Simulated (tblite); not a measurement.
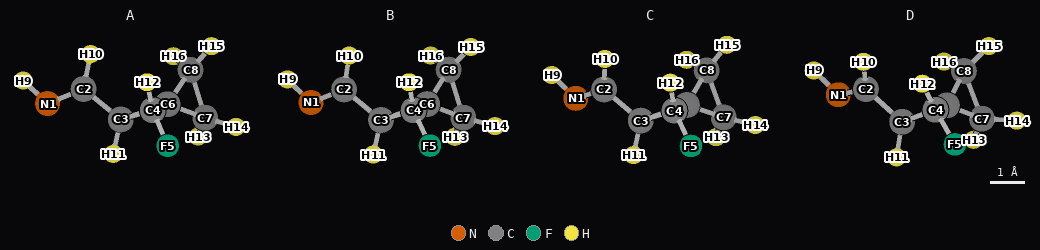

4 geometries from one relaxation of C6H8FN, in shuffled order. Style: ball-and-stick. Shown from a free direction.

Method: GFN2-xTB geometry optimisation, gas phase (tblite). 

**Put them in the order of the run, from the start to the converged end.**

D, C, B, A. They are steps 0, 21, 35, 73, at +0.667 eV, +0.054 eV, +0.021 eV relative to the last. Over 73 geometry steps the energy falls by 0.667 eV. The atom that moves furthest after the best rigid fit is H10 (0.63 Å). By element the largest moves are H 0.63 Å, N 0.59 Å, F 0.22 Å, C 0.20 Å. Near-neighbour distances that change, for instance: C6–C7 1.419 → 1.479 Å, C7–H13 1.137 → 1.080 Å, C4–C6 1.411 → 1.466 Å, C6–C8 1.436 → 1.480 Å. Bond angles that change, for instance: C3–C4–H12 112.3° → 120.2°, C6–C8–H15 125.1° → 118.5°, C2–C3–H11 120.3° → 114.1°. Groups turn about C2–C3 by about 35°. The run took 1.2 s on 1 thread of Intel(R) Xeon(R) Processor @ 2.50GHz, with other jobs on the host.
